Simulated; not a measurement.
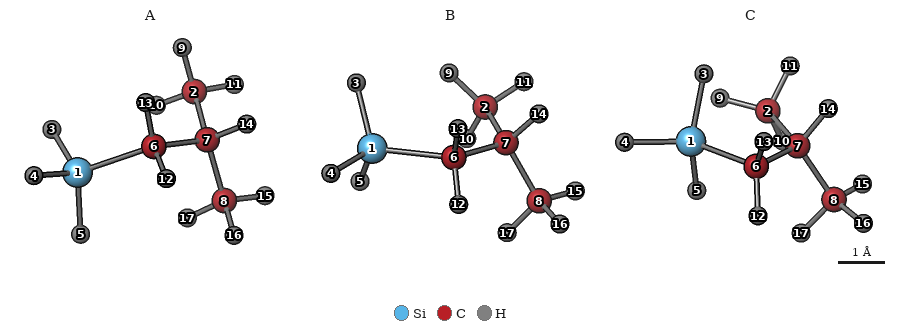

3 geometries from one relaxation of C₄H₁₂Si (started from a transition state, displaced along its imaginary mode), in shuffled order. A ball-and-stick model, seen from a free direction.

Method: RKS PBE0-D4/def2-TZVP. (force threshold 0.005 eV/Å; at most 200 steps)

Put them in the order of the run, from the start to the converged end.

Answer. C, B, A. They are steps 0, 8, 26, at +254.7 kJ/mol, +17.8 kJ/mol relative to the last. The largest moves after the best rigid fit, 2.04 Å, are those of H3 and H9. Largest moves by element: H 2.04 Å, C 0.76 Å, Si 0.74 Å. Some distances before and after: Si1–C2 2.451 → 3.403 Å, Si1–C7 2.347 → 2.941 Å, C2–C7 1.742 → 1.522 Å, Si1–C6 1.807 → 1.883 Å. Among the angles between lasting bonds that change: Si1–C6–C7 87.9° → 118.5°, H3–Si1–H5 137.7° → 107.9°, H4–Si1–C6 133.9° → 108.3°. Among other motions, groups turn about C6–C7 by about 60°, C2–C7 by about 55°. The energy falls by 254.7 kJ/mol in 26 geometry steps. The largest force component goes from 1.4 to 0.0031 eV/Å. The run took 73 s on 8 threads of Arm Neoverse V1 (shared host).
